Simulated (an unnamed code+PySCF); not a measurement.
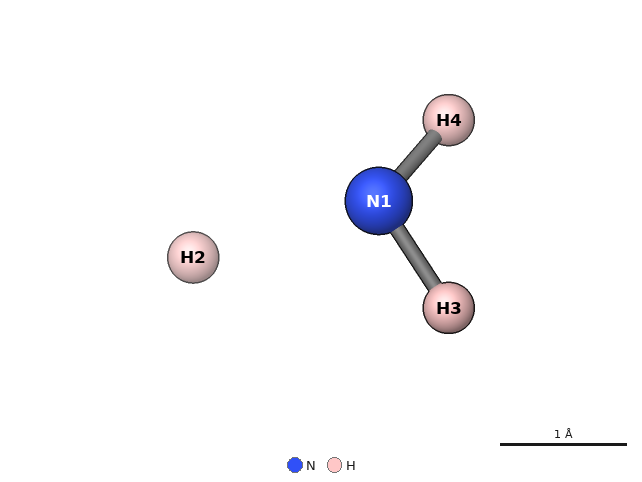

Figure made from data computed with the unnamed code+PySCF.

Orthographic view. Atoms fade into the background with distance from the viewer. Geometry: a fixed input geometry, not necessarily a minimum.

Give the distance matrix in Å.

| atom | N1 | H2 | H3 | H4 |
| --- | --- | --- | --- | --- |
| N1 | 0.00 |  |  |  |
| H2 | 1.89 | 0.00 |  |  |
| H3 | 1.02 | 2.37 | 0.00 |  |
| H4 | 1.02 | 2.37 | 1.62 | 0.00 |
